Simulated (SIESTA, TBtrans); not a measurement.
# Green-function transport: 3 layers of MgO(001) between ordered FeCo, Co at both faces (100) leads (relaxed at zero bias, lead layers held)

Aim: how much does the transmission of 3 layers of MgO(001) between ordered FeCo, Co at both faces (100) leads (relaxed at zero bias, lead layers held) hang on the level of theory, and what does each level cost? The current runs along the third cell vector; the first and last atoms are layers of the leads.

Main program and level: SIESTA 5.4.2 and TBtrans 5.4.2; PBE, numerical atomic orbitals (DZP), PseudoDojo norm-conserving files converted to PSML; other levels are named step by step, in the first sound run; inputs show where later runs differ.

### Step 1. Starting point

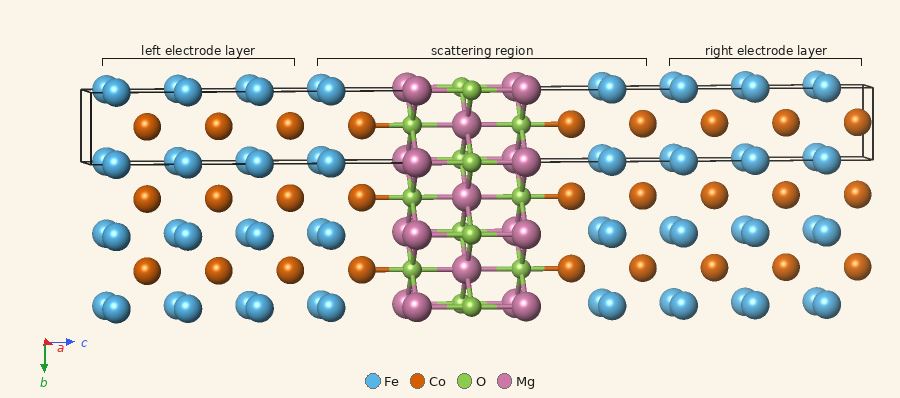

Start, viewed from the side, with the c axis across the page; iron blue, cobalt orange, oxygen green, magnesium pink. 1×3×1 cells are drawn. Some periodic images of atoms are drawn too.

The cell holds 23 atoms: 8 Fe, 9 Co, 3 O and 3 Mg. Cell: a = 2.857 Å, b = 2.857 Å, c = 31.216 Å, α = 90.0°, β = 90.0°, γ = 90.0°. Regions: left electrode layer, 6 atoms (3 Fe and 3 Co); scattering region, 11 atoms (2 Fe, 3 Co, 3 O and 3 Mg); right electrode layer, 6 atoms (3 Fe and 3 Co). The structure's axis is c.

### Step 2. Relaxing the channel

Contact distances set the coupling to the leads, so they are relaxed before any transport step; the lead layers are held so that they stay copies of the electrode cell.

Contents of RELAX.fdf:

```
SystemLabel RELAX
NumberOfAtoms 23
NumberOfSpecies 4
%block ChemicalSpeciesLabel
  1 26 Fe
  2 27 Co
  3 8 O
  4 12 Mg
%endblock ChemicalSpeciesLabel
LatticeConstant 1.0 Ang
%block LatticeVectors
  2.857000 0.000000 0.000000
  0.000000 2.857000 0.000000
  0.000000 0.000000 31.216000
%endblock LatticeVectors
AtomicCoordinatesFormat Ang
%block AtomicCoordinatesAndAtomicSpecies
  0.000000 0.000000 0.714250 1
  1.428500 1.428500 2.142750 2
  0.000000 0.000000 3.571250 1
  1.428500 1.428500 4.999750 2
  0.000000 0.000000 6.428250 1
  1.428500 1.428500 7.856750 2
  0.000000 0.000000 9.285250 1
  1.428500 1.428500 10.713750 2
  1.428500 1.428500 12.713750 3
  0.000000 0.000000 12.713750 4
  0.000000 0.000000 14.893750 3
  1.428500 1.428500 14.893750 4
  1.428500 1.428500 17.073750 3
  0.000000 0.000000 17.073750 4
  1.428500 1.428500 19.073750 2
  0.000000 0.000000 20.502250 1
  1.428500 1.428500 21.930750 2
  0.000000 0.000000 23.359250 1
  1.428500 1.428500 24.787750 2
  0.000000 0.000000 26.216250 1
  1.428500 1.428500 27.644750 2
  0.000000 0.000000 29.073250 1
  1.428500 1.428500 30.501750 2
%endblock AtomicCoordinatesAndAtomicSpecies
%block DM.InitSpin
  1 2.60
  2 1.80
  3 2.60
  4 1.80
  5 2.60
  6 1.80
  7 2.60
  8 1.80
  15 1.80
  16 2.60
  17 1.80
  18 2.60
  19 1.80
  20 2.60
  21 1.80
  22 2.60
  23 1.80
%endblock DM.InitSpin
XC.Functional GGA
XC.Authors PBE
PAO.BasisSize DZP
PAO.EnergyShift 0.01 Ry
PAO.SplitNorm 0.15
Mesh.Cutoff 200 Ry
ElectronicTemperature 1200 K
Spin polarized
MaxSCFIterations 100
SCF.MustConverge false
SCF.DM.Tolerance 0.001
SCF.H.Tolerance 0.01 eV
SCF.Mixer.Method Pulay
SCF.Mixer.Weight 0.1
SCF.Mixer.History 8
WriteMullikenPop 1
%block kgrid.MonkhorstPack
  4 0 0 0.0
  0 4 0 0.0
  0 0 1 0.0
%endblock kgrid.MonkhorstPack
Diag.ParallelOverK true
MD.TypeOfRun Broyden
MD.Steps 14
MD.MaxForceTol 0.1 eV/Ang
MD.MaxDispl 0.15 Ang
Geometry.Must.Converge false
WriteForces true
WriteMDXmol true
%block Geometry.Constraints
  atom [1 -- 6]
  atom [18 -- 23]
%endblock Geometry.Constraints
```

Started as:

```
$ OMP_NUM_THREADS=1 mpirun -n 4 siesta RELAX.fdf > relax.out
```

Output:

```text
[set-up: chosen lines alone; mixer, timer, moment and ruler lines and repeats of a warning are left out throughout]
                           *  WELCOME TO SIESTA  *
reinit: Reading from file RELAX.fdf
reinit: System Label: RELAX
Semicore shell(s) with  8 electrons included in the valence for Fe
Semicore shell(s) with  8 electrons included in the valence for Co
Semicore shell(s) with  8 electrons included in the valence for Mg
%block PAO.Basis                 # Define Basis set
# WARNING: This information might be incomplete!
Fe                    5                    # Species label, number of l-shells
 n=3   0   1                         # n, l, Nzeta
   2.379
   1.000
 n=4   0   2                         # n, l, Nzeta
   6.575      4.796
   1.000      1.000
 n=3   1   1                         # n, l, Nzeta
   2.635
   1.000
 n=4   1   1                         # n, l, Nzeta
   6.575
   1.000
 n=3   2   2                         # n, l, Nzeta
   4.098      2.575
   1.000      1.000
Co                    5                    # Species label, number of l-shells
 n=3   0   1                         # n, l, Nzeta
   2.290
   1.000
 n=4   0   2                         # n, l, Nzeta
   6.393      4.640
   1.000      1.000
 n=3   1   1                         # n, l, Nzeta
   2.537
   1.000
 n=4   1   1                         # n, l, Nzeta
   6.393
   1.000
 n=3   2   2                         # n, l, Nzeta
   3.921      2.439
   1.000      1.000
O                     2                    # Species label, number of l-shells
 n=2   0   2                         # n, l, Nzeta
   3.532      2.299
   1.000      1.000
 n=2   1   2 P   1                   # n, l, Nzeta, Polarization, NzetaPol
   4.300      2.782
   1.000      1.000
Mg                    4                    # Species label, number of l-shells
 n=2   0   1                         # n, l, Nzeta
   2.332
   1.000
 n=3   0   2                         # n, l, Nzeta
   7.124      5.248
   1.000      1.000
 n=2   1   1                         # n, l, Nzeta
   2.593
   1.000
 n=3   1   1                         # n, l, Nzeta
   7.124
   1.000
%endblock PAO.Basis
siesta: System type = bulk
initatomlists: Number of atoms, orbitals, and projectors:     23   389   369
redata: Spin configuration                          = collinear
redata: Mesh Cutoff                                 =   200.0000 Ry
redata: Max. number of SCF Iter                     =      100
Total number of electrons:   329.000000
siesta: k-grid: Number of k-points = 11
  [ 1 -- 6 ]
  [ 18 -- 23 ]
                        Begin Broyden opt. move =      0
Attempting to read DM from file... Failed...
InitMesh: MESH = 30 x 30 x 270 = 243000
InitMesh: Mesh cutoff (required, used) =   200.000   206.764 Ry
[...]
iscf     Eharris(eV)        E_KS(eV)     FreeEng(eV)     dDmax    Ef(eV) dHmax(eV)
   scf:    1   -70617.750014   -70853.906812   -70854.417688  0.706345 -1.766536 56.348248
   scf:    2    -8109.397162   -50430.503752   -50430.921835  1.059949 -3.119156**********
   scf:    3   -64497.239537   -70510.016394   -70510.708874  0.994461 -2.716486194.362532
   scf:    4   -70854.725785   -70820.386468   -70820.903582  0.281337 -2.718082 69.317069
   scf:    5   -70950.516348   -70908.198830   -70908.585944  0.106098 -3.311342 43.075587
   scf:    6   -70867.774928   -70904.933490   -70905.340058  0.053440 -3.424692 52.470276
   scf:    7   -70948.624241   -70943.299523   -70943.692240  0.122516 -3.761234 10.110852
   scf:    8   -70943.441693   -70945.863499   -70946.277716  0.036373 -3.843982 12.693653
   scf:    9   -70936.477431   -70942.960309   -70943.409220  0.049913 -3.874308 20.253360
   scf:   10   -70937.320301   -70941.414121   -70941.890039  0.045292 -3.935335 21.680604
   scf:   11   -70943.017589   -70947.541621   -70947.920628  0.075296 -3.776540  5.653457
   scf:   12   -70948.079937   -70948.467861   -70948.872867  0.053318 -3.885422  3.798885
[... 189 or more further cycles, with the geometry moves between them ...]
   scf:    8   -70949.465278   -70949.388625   -70949.718249  0.003247 -4.119153  3.609799
   scf:    9   -70949.472141   -70949.433587   -70949.764471  0.002045 -4.114311  2.697774
   scf:   10   -70949.500416   -70949.493360   -70949.828409  0.005798 -4.095914  0.494788
   scf:   11   -70949.487760   -70949.494130   -70949.829348  0.003908 -4.079730  0.613576
   scf:   12   -70949.496123   -70949.496770   -70949.832555  0.001826 -4.079641  0.043063
   scf:   13   -70949.496732   -70949.496831   -70949.832555  0.000437 -4.079183  0.061500
   scf:   14   -70949.496910   -70949.496911   -70949.832636  0.000205 -4.078811  0.032237
   scf:   15   -70949.496970   -70949.496951   -70949.832661  0.000164 -4.078607  0.020726
   scf:   16   -70949.497160   -70949.497065   -70949.832686  0.000289 -4.077993  0.019105
   scf:   17   -70949.497011   -70949.497050   -70949.832688  0.000174 -4.077904  0.027463
   scf:   18   -70949.497095   -70949.497088   -70949.832684  0.000205 -4.077997  0.031799
   scf:   19   -70949.497130   -70949.497115   -70949.832698  0.000108 -4.077788  0.005451
SCF Convergence by DM+H criterion
max |DM_out - DM_in|         :     0.0001077315
max |H_out - H_in|      (eV) :     0.0054509624
SCF cycle converged after 19 iterations
[...]
siesta: E_KS(eV) =           -70949.4971
[...]
Max    0.086315    constrained
[...]
outcoor: Relaxed atomic coordinates (Ang):
[...]
siesta: Final energy (eV):
siesta:  Band Struct. =  -11983.123885
siesta:       Kinetic =   32878.131524
siesta:       Hartree =   36029.248077
siesta:         Edftu =       0.000000
siesta:       Eso     =       0.000000
siesta:    Ext. field =       0.000000
siesta:         Exch. =  -11158.755156
siesta:         Corr. =    -581.747400
siesta:     Bulk bias =       0.000000
siesta:   Exch.-corr. =  -11740.502556
siesta:  Ion-electron = -106643.243891
siesta:       Ion-ion =  -21473.130269
siesta:       Ekinion =       0.000000
siesta: D3 dispersion =       0.000000
siesta:         Total =  -70949.497115
siesta:         Fermi =      -4.077788
siesta: Atomic forces (eV/Ang):
siesta:      1    0.000000   -0.000000    0.035664
siesta:      2   -0.000000    0.000000   -0.010748
siesta:      3    0.000000   -0.000000   -0.010111
siesta:      4   -0.000000    0.000000   -0.006871
siesta:      5    0.000000    0.000000    0.105492
siesta:      6   -0.000000   -0.000000   -0.344787
siesta:      7   -0.000000    0.000000    0.074350
siesta:      8    0.000001   -0.000000   -0.086315
siesta:      9   -0.000000   -0.000001    0.024030
siesta:     10    0.000001    0.000000    0.014359
siesta:     11   -0.000001   -0.000001    0.019537
siesta:     12    0.000000    0.000001   -0.011835
siesta:     13    0.000001   -0.000001    0.003714
siesta:     14   -0.000001   -0.000000   -0.032797
siesta:     15    0.000001   -0.000002    0.080027
siesta:     16   -0.000001    0.000001    0.030267
siesta:     17   -0.000001    0.000000    0.007971
siesta:     18    0.000000   -0.000000    0.092538
siesta:     19    0.000000   -0.000000    0.081589
siesta:     20    0.000000    0.000000   -0.043140
siesta:     21   -0.000000    0.000000    0.006459
siesta:     22   -0.000000    0.000000   -0.022297
siesta:     23    0.000000   -0.000000    0.017896
siesta: ----------------------------------------
siesta:    Tot    0.000001   -0.000001    0.024992
[...]
WARNING: BASIS_ENTHALPY and BASIS_HARRIS_ENTHALPY files are deprecated. They will be removed in future releases.
[...]
Mulliken Atomic Populations:
Atom #   charge [q] valence [e]      Sz [e]  Species
     1     0.008222   15.991778    2.975385  Fe
     2    -0.008837   17.008837    1.777064  Co
     3     0.007937   15.992063    2.972359  Fe
     4    -0.007502   17.007502    1.763741  Co
     5     0.004017   15.995983    2.949977  Fe
     6     0.029663   16.970337    1.710044  Co
     7    -0.110496   16.110496    2.845351  Fe
     8     0.116635   16.883365    1.687837  Co
     9    -0.919140    6.919140    0.022400  O
    10     0.891975    9.108025   -0.051788  Mg
    11    -1.008358    7.008358    0.002051  O
    12     1.002987    8.997013    0.007839  Mg
    13    -0.921364    6.921364    0.022524  O
    14     0.886968    9.113032   -0.053512  Mg
    15     0.108334   16.891666    1.685797  Co
    16    -0.099936   16.099936    2.851702  Fe
    17     0.029894   16.970106    1.708414  Co
    18    -0.009071   16.009071    2.931282  Fe
    19    -0.002902   17.002902    1.755253  Co
    20     0.009071   15.990929    2.970669  Fe
    21    -0.008192   17.008192    1.776012  Co
    22     0.007970   15.992030    2.974372  Fe
    23    -0.007875   17.007875    1.779202  Co
-------------------------------------------
 Total     0.000000               39.063978
[...]
Job completed
Job completed
```

It took 7.1 min on 4 MPI ranks of Arm Neoverse V2, shared host; peak memory 1.1 GiB.

Relaxation path:

```tsv
step	energy less that of the first step (eV)
1	0.0000
2	-0.2216
3	-0.3229
4	-0.3469
5	-0.3496
6	-0.3554
7	-0.3616
```

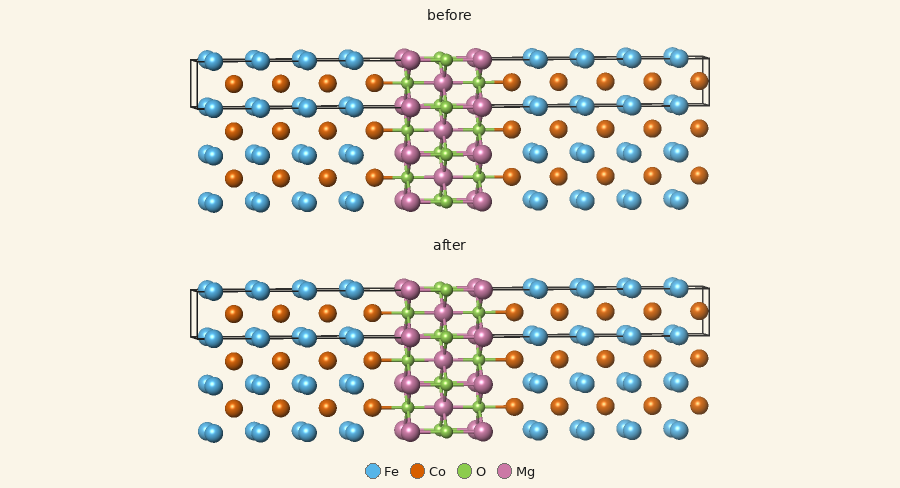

Before and after, at one scale.

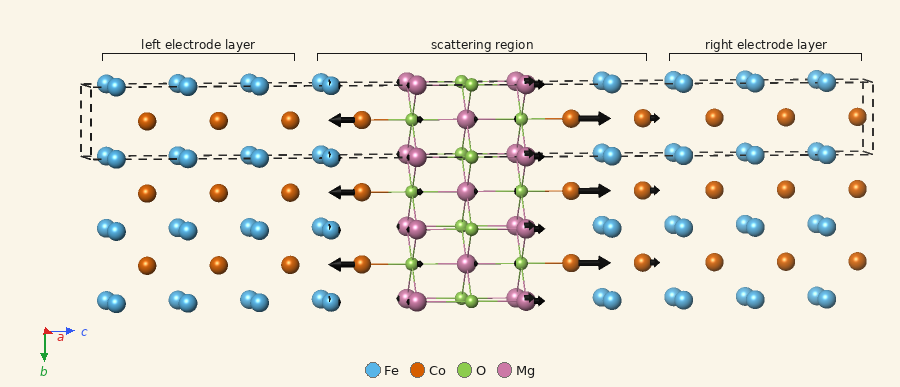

Displacements in the relaxation, exaggerated; the longest in the cell stands for 0.16 Å. 1×3×1 cells are drawn. Some periodic images of atoms are drawn too.

The atoms that moved most (Å):

```tsv
atom	dx	dy	dz	length
Co15	0.000	0.000	0.164	0.164
Co8	0.000	0.000	-0.133	0.133
Mg14	0.000	0.000	0.056	0.056
Co17	0.000	0.000	0.050	0.050
O9	0.000	0.000	0.031	0.031
Mg12	0.000	0.000	0.019	0.019
Mg10	0.000	0.000	-0.015	0.015
Fe7	0.000	0.000	0.012	0.012
```

The relaxed structure:

```xyz
23
Lattice="2.8570 0.0000 0.0000 0.0000 2.8570 0.0000 0.0000 0.0000 31.2160" Properties=species:S:1:pos:R:3 pbc="T T T"
Fe    0.0000    0.0000    0.7143
Co    1.4285    1.4285    2.1428
Fe    0.0000    0.0000    3.5713
Co    1.4285    1.4285    4.9998
Fe    0.0000    0.0000    6.4283
Co    1.4285    1.4285    7.8568
Fe    0.0000    0.0000    9.2974
Co    1.4285    1.4285   10.5808
O     1.4285    1.4285   12.7447
Mg    0.0000    0.0000   12.6992
O     0.0000    0.0000   14.9018
Mg    1.4285    1.4285   14.9130
O     1.4285    1.4285   17.0639
Mg    0.0000    0.0000   17.1299
Co    1.4285    1.4285   19.2373
Fe    0.0000    0.0000   20.5043
Co    1.4285    1.4285   21.9803
Fe    0.0000    0.0000   23.3593
Co    1.4285    1.4285   24.7878
Fe    0.0000    0.0000   26.2163
Co    1.4285    1.4285   27.6448
Fe    0.0000    0.0000   29.0733
Co    1.4285    1.4285   30.5018
```

Numbers from this step:

```
free energy                            : -70949.8327 eV
Fermi energy                           : -4.078 eV
orbitals                               : 389
largest force component on a free atom : 0.08632 eV/Å
geometry steps                         : 8
```

Mulliken moment by atom:

```tsv
atom	Mulliken moment (μB)
Fe1	2.98
Co2	1.78
Fe3	2.97
Co4	1.76
Fe5	2.95
Co6	1.71
Fe7	2.85
Co8	1.69
O9	0.02
Mg10	-0.05
O11	0.00
Mg12	0.01
O13	0.02
Mg14	-0.05
Co15	1.69
Fe16	2.85
Co17	1.71
Fe18	2.93
Co19	1.75
Fe20	2.97
Co21	1.78
Fe22	2.97
Co23	1.78
```

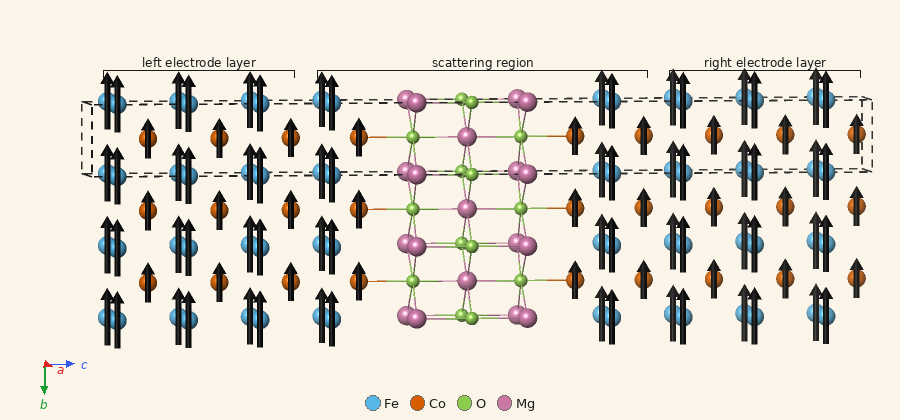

Mulliken moment as arrows, the longest 2.98 μB. Up and down stand for the sign. Arrows give size and sign along the axis of quantisation, drawn up and down the page. 1×3×1 cells are drawn. Some periodic images of atoms are drawn too.

The path lists 7 of the run's 8 geometries; the energy of the last one is missing from the table. From the first geometry to the last the energy changes by -0.364 eV.

[end of part 1 of 4]

[Logs are printed without paths, hosts, clocks, repeated set-up lines and the standing remarks that a program may print on its own settings, such as how far it seeks lower states.]

[Hosts, paths, dates, database ids (printed as entryN), source tags and the programs' standing remarks are cut or masked in the printed files.]

[The hand estimate by Mott's formula is printed only where it lies within 25 % of the full integral.]
